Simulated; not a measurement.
# Photoemission of C(111) with CHCl2 on 25 % of the top atoms and H on the rest, part 2 of 3

Aim: core-level components, unfolded bands and work function of C(111) with CHCl2 on 25 % of the top atoms and H on the rest.

DFT, PBE, plane-wave PAW, default files, scalar-relativistic.

So far: Set-up; Layer-resolved bands, DOS and potential.

## (2) Layer-resolved bands, DOS and potential (continued)

Simulated valence spectra by photon energy, shown to 13 eV, since a deeper line would dwarf them at some energies; the 100 % can be that line's tail at the edge; this run's widths, added to any smearing of the DOS itself: Gaussian 0.2 eV, Lorentzian 0.05 eV plus 0.05 an eV of depth. Intensity against binding energy, zero at the valence-band maximum; values in % of the maximum within 13 eV:

| binding energy (eV) | 21.2 eV | 60 eV | 150 eV | 1486.7 eV | 9251.7 eV |
| --- | --- | --- | --- | --- | --- |
| 0 | 5.66 | 5.54 | 3.57 | 2.26 | 1.49 |
| 2 | 81.1 | 66.0 | 96.3 | 95.2 | 32.8 |
| 4 | 86.3 | 80.8 | 68.3 | 53.8 | 24.2 |
| 6 | 96.4 | 99.3 | 78.0 | 69.3 | 49.7 |
| 8 | 60.6 | 69.4 | 51.3 | 52.7 | 48.7 |
| 10 | 32.4 | 48.4 | 43.2 | 60.1 | 63.3 |
| 12 | - | 44.3 | 43.7 | 75.7 | 99.5 |

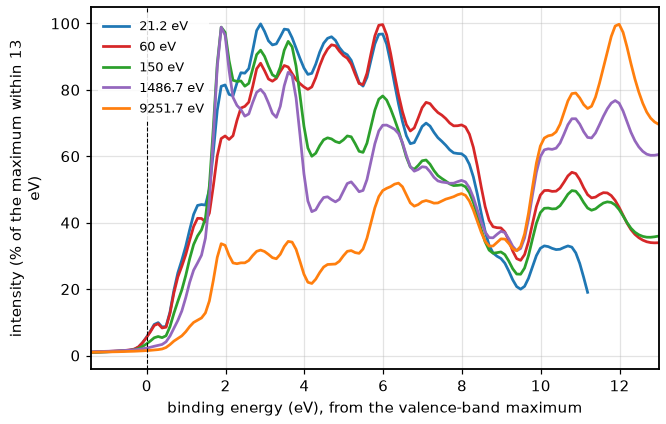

Intensity against binding energy.

Maxima picked by a test of local sharpness, so broad peaks and shoulders can be missing; peaks within 0.45 eV of a curve's cut are left out. Valence peaks, by row, the first 40 of 65 rows:

| photon energy (eV) | binding energy (eV) | height (% of the maximum within 13 eV) | main shell | its share (%) |
| --- | --- | --- | --- | --- |
| 21.2 | 10.71 | 33.04 | C 2p | 78.77 |
| 21.2 | 10.11 | 33.04 | C 2p | 78.87 |
| 21.2 | 7.113 | 69.98 | C 2p | 77.09 |
| 21.2 | 5.963 | 97.17 | C 2p | 77.28 |
| 21.2 | 4.663 | 96.02 | C 2p | 79.51 |
| 21.2 | 3.513 | 98.61 | C 2p | 65.46 |
| 21.2 | 2.863 | 100 | C 2p | 65.81 |
| 21.2 | 2.413 | 85.4 | C 2p | 62.88 |
| 21.2 | 1.963 | 82.03 | Cl 3p | 49.71 |
| 21.2 | 1.363 | 45.64 | C 2p | 70.64 |
| 21.2 | 0.2633 | 10.09 | C 2p | 91.65 |
| 60 | 18.16 | 36.66 | C 2s | 54.51 |
| 60 | 15.86 | 52.63 | C 2s | 44.19 |
| 60 | 14.61 | 42.98 | C 2s | 59.79 |
| 60 | 13.51 | 35.31 | C 2s | 58 |
| 60 | 11.61 | 49.1 | C 2p | 49.84 |
| 60 | 10.81 | 55.26 | C 2p | 54.13 |
| 60 | 10.11 | 49.8 | C 2p | 55.74 |
| 60 | 7.113 | 76.37 | C 2p | 76.17 |
| 60 | 5.963 | 100 | C 2p | 79.15 |
| 60 | 4.713 | 93.72 | C 2p | 82.67 |
| 60 | 3.513 | 87.53 | C 2p | 73.21 |
| 60 | 2.863 | 88.2 | C 2p | 74.38 |
| 60 | 1.963 | 66.32 | C 2p | 59.33 |
| 60 | 1.313 | 41.62 | C 2p | 79.64 |
| 150 | 18.21 | 48.1 | C 2s | 56.35 |
| 150 | 15.86 | 68.37 | C 2s | 49.26 |
| 150 | 14.66 | 48.96 | C 2s | 75.58 |
| 150 | 13.56 | 38.41 | C 2s | 76.61 |
| 150 | 11.71 | 46.28 | C 2s | 60.99 |
| 150 | 10.81 | 49.78 | C 2s | 60.23 |
| 150 | 7.063 | 59.01 | C 2p | 40.94 |
| 150 | 5.963 | 78.21 | C 2p | 42.81 |
| 150 | 5.113 | 66.3 | C 2p | 46.45 |
| 150 | 4.613 | 65.56 | C 2p | 50.42 |
| 150 | 3.613 | 94.73 | Cl 3p | 63.71 |
| 150 | 2.863 | 92.06 | Cl 3p | 63.18 |
| 150 | 2.363 | 82.98 | Cl 3p | 67.21 |
| 150 | 1.913 | 100 | Cl 3p | 80.39 |
| 1487 | 18.16 | 123.7 | Cl 3s | 63.48 |

The planar mean, electrostatic potential oscillates, so the rows of the table below give means over windows of 1 Å about each position, cut where the curve ends. Its maxima inside the range that stand out by 2 % of the span (Å: eV): 7.3: -0.231, 9.5: -1.10, 11.5: -1.03, 13.5: -0.580. Its minima: 7.0: -1.26, 8.4: -19.8, 10.5: -20.0, 12.5: -20.4, 15.4: -6.30.

From the valence-band maximum. Table of planar mean, electrostatic potential by z; means over each step:

| z (Å) | planar mean, electrostatic potential (eV) |
| --- | --- |
| 0 | 4.46 |
| 1 | 4.00 |
| 2 | 3.72 |
| 3 | 3.72 |
| 4 | 3.72 |
| 5 | 3.70 |
| 6 | 3.32 |
| 7 | -0.0928 |
| 8 | -12.9 |
| 9 | -8.53 |
| 10 | -12.3 |
| 11 | -9.68 |
| 12 | -11.3 |
| 13 | -10.4 |
| 14 | -1.44 |
| 15 | -4.30 |
| 16 | -1.80 |
| 17 | 4.64 |
| 18 | 5.06 |
| 19 | 5.08 |
| 20 | 5.08 |
| 21 | 5.02 |

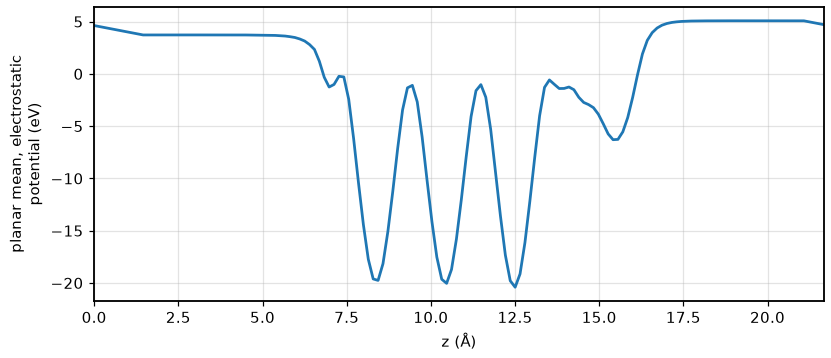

Planar mean, electrostatic potential against z.

The intensity has structure finer than the step of the table below, so its rows give means over 2 eV, whole bins alone (the curve runs from -22.3 to 1.41 eV). Peaks (eV: height): Cl K-beta -2.2: 100.0; Cl K-beta, E along x -6.2: 50.8, -2.0: 106; Cl K-beta, E along y -2.3: 130; Cl K-beta, E along z -3.5: 99.8; Cl L2,3 -18.2: 58.2, -15.9: 99.6.

Shapes are the site's partial DOS without matrix elements, which overweights lines from ligand s bands. Intensity against emission energy less the core level's binding energy, zero at the valence-band maximum; means over each step; 7 of 9 lines; values in % of the unpolarised maximum:

| emission energy less the core level's binding energy (eV) | Cl K-beta | Cl K-beta, E along x | Cl K-beta, E along y | Cl K-beta, E along z | Cl L2,3 | C K | C K, E along x |
| --- | --- | --- | --- | --- | --- | --- | --- |
| -20 | 0.873 | 1.15 | 0.691 | 0.779 | 10.1 | 3.31 | 3.42 |
| -18 | 2.06 | 2.94 | 1.58 | 1.66 | 45.2 | 9.13 | 9.42 |
| -16 | 1.35 | 1.52 | 1.20 | 1.34 | 69.6 | 15.0 | 17.0 |
| -14 | 1.68 | 1.77 | 1.47 | 1.80 | 16.1 | 16.8 | 18.8 |
| -12 | 4.43 | 4.84 | 3.75 | 4.70 | 17.0 | 25.9 | 25.9 |
| -10 | 6.93 | 8.49 | 6.21 | 6.09 | 8.35 | 32.9 | 31.3 |
| -8 | 21.6 | 26.5 | 18.3 | 20.0 | 6.55 | 55.9 | 51.4 |
| -6 | 46.6 | 45.5 | 38.6 | 55.7 | 6.86 | 82.6 | 80.0 |
| -4 | 70.4 | 55.0 | 76.4 | 79.7 | 2.04 | 91.0 | 88.9 |
| -2 | 82.1 | 82.0 | 102 | 62.2 | 1.24 | 57.3 | 57.5 |
| 0 | 11.5 | 11.2 | 12.9 | 10.5 | 0.304 | 10.4 | 11.8 |

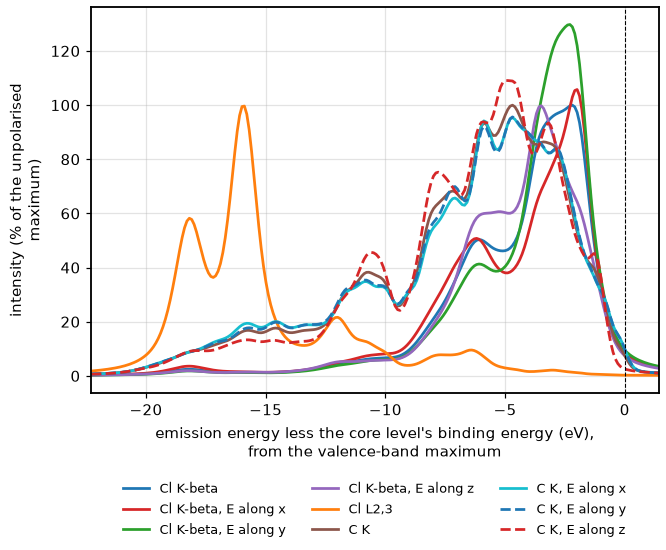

Intensity against emission energy less the core level's binding energy.

Sums over each group's atoms; left-over states aren't shared out by site. Site centres, by row:

| group | element | shell | occupied states | centre of occupied part (eV) | centre up to the window's top (eV) |
| --- | --- | --- | --- | --- | --- |
| adsorbate | C | 2s | 1.113 | -13.97 | -7.973 |
| adsorbate | C | 2p | 2.976 | -8.146 | -3.055 |
| adsorbate | Cl | 3s | 3.754 | -15.22 | -14.29 |
| adsorbate | Cl | 3p | 10.25 | -4.322 | -3.297 |
| adsorbate | H | 1s | 3.331 | -7.969 | -3.856 |
| layer 1 | C | 2s | 3.879 | -13.09 | -9.552 |
| layer 1 | C | 2p | 12.5 | -6.742 | -4.858 |
| layer 2 | C | 2s | 3.762 | -13.31 | -10.25 |
| layer 2 | C | 2p | 12.1 | -7.099 | -5.372 |
| layer 3 | C | 2s | 3.796 | -13.14 | -10.23 |
| layer 3 | C | 2p | 12.15 | -7.024 | -5.391 |
| middle | C | 2s | 3.79 | -13.18 | -10.3 |
| middle | C | 2p | 12.16 | -7.041 | -5.487 |
| other layers | C | 2s | 7.701 | -13.06 | -9.781 |
| other layers | C | 2p | 24.67 | -6.738 | -5.051 |
| other layers | H | 1s | 3.413 | -7.133 | -2.628 |

Window up to 7.8 eV. Shell moments, by row:

| element | shell | occupied states an atom | centre of occupied part (eV) | rms width of occupied part (eV) | centre up to the window's top (eV) | rms width up to the window's top (eV) |
| --- | --- | --- | --- | --- | --- | --- |
| C | 2s | 0.9617 | -13.18 | 4.235 | -9.86 | 8.25 |
| C | 2p | 3.063 | -6.944 | 4.231 | -5.077 | 6.064 |
| Cl | 3s | 1.877 | -15.22 | 3.345 | -14.29 | 5.251 |
| Cl | 3p | 5.123 | -4.322 | 2.748 | -3.297 | 3.719 |
| H | 1s | 0.843 | -7.546 | 4.296 | -3.206 | 7.211 |

Recipe: projected DOS times atomic cross section and asymmetry factor (linear light, 30° from the polarisation), occupied states only, Fermi edge at 20 K, a Lorentzian width of 0.05 eV growing by 0.05 eV per eV of binding energy, and a resolution of 0.2 eV. Each atom is damped by exp[−depth/(λ cos θ)], θ = 0° from the normal, λ from the universal curve. Curves are cut 10 eV under the photon energy, above any shell that the free atom's threshold puts out of reach, or at the lower edge of the window: 11.2 eV at 21.2 eV, 22.3 eV at 60 eV, 22.3 eV at 150 eV, 22.3 eV at 1486.7 eV and 22.3 eV at 9251.7 eV. Matrix elements of the solid and inelastic losses aren't modelled, nor non-dipole terms, which matter above 3 keV.

How the area divides among the shells (%):

| shell | 21.2 eV | 60 eV | 150 eV | 1486.7 eV | 9251.7 eV |
| --- | --- | --- | --- | --- | --- |
| C 2s | 2.3 | 25.2 | 36.9 | 43.7 | 33.3 |
| C 2p | 72.9 | 59.9 | 26.5 | 2.3 | 0.2 |
| Cl 3s | 0.0 | 4.7 | 9.6 | 32.7 | 61.0 |
| Cl 3p | 19.1 | 7.7 | 26.2 | 21.2 | 5.5 |
| H 1s | 5.8 | 2.4 | 0.8 | 0.1 | 0.0 |

Regions along c: top from 12.6 to 19.5 Å, middle from 9.2 to 12.6 Å, bottom from 3.0 to 9.2 Å. The top region's edge passes close to a layer, so the weights are only a guide.

States with weight above 0.08 nearest the zero at K of the zone, within the window kept, -6.6 to 7.4 eV (levels that the program groups as degenerate share a row):

| E (eV) | weight, total | weight, top | weight, middle | weight, bottom |
| --- | --- | --- | --- | --- |
| -4.88 | 0.40 | 0.09 | 0.26 | 0.05 |
| -4.82 | 0.09 | 0.02 | 0.03 | 0.04 |
| -4.81 | 0.51 | 0.10 | 0.35 | 0.05 |
| -4.61 | 0.80 | 0.20 | 0.23 | 0.37 |
| -4.21 | 0.12 | 0.10 | 0.02 | 0.01 |
| -3.51 | 0.17 | 0.15 | 0.01 | 0.00 |
| -2.90 | 0.20 | 0.19 | 0.01 | 0.00 |
| -2.87 | 0.20 | 0.20 | 0.00 | 0.00 |
| 2.99 | 0.34 | 0.32 | 0.02 | 0.00 |
| 3.53 | 0.25 | 0.22 | 0.02 | 0.00 |

States with weight above 0.08 nearest the zero at Γ of the zone, within the window kept, -6.6 to 7.4 eV (levels that the program groups as degenerate share a row):

| E (eV) | weight, total | weight, top | weight, middle | weight, bottom |
| --- | --- | --- | --- | --- |
| -2.20 | 0.21 | 0.08 | 0.08 | 0.06 |
| -2.07 | 0.12 | 0.10 | 0.01 | 0.01 |
| -1.98 | 0.99 | 0.10 | 0.73 | 0.17 |
| -1.97 | 0.98 | 0.09 | 0.72 | 0.17 |
| -1.06 | 0.99 | 0.21 | 0.33 | 0.45 |
| -1.05 | 0.99 | 0.21 | 0.33 | 0.45 |
| -0.89 | 0.82 | 0.24 | 0.37 | 0.21 |
| 0.00 | 1.00 | 0.11 | 0.52 | 0.36 |
| 0.00 | 0.99 | 0.12 | 0.52 | 0.36 |
| 2.91 | 0.89 | 0.05 | 0.04 | 0.73 |

The largest force component on a free atom is 0.027 eV/Å, so the atoms are at rest for these settings too.

Measured cost: 2.3 min on 4 threads of Arm Neoverse V1, shared host (SCF, states at listed k-points and DOS, PBE, H8C25Cl2, 35 atoms, k-mesh 6×6×1, cutoff 420 eV).

[end of part 2 of 3]

[Hosts, paths, dates, database ids (printed as entryN), source tags and the programs' standing remarks are cut or masked in the printed files.]

[Maps of the electrostatic potential energy from the program leave out the sawtooth potential of an applied field or a dipole correction, so their vacuum need not be flat; work functions include it.]
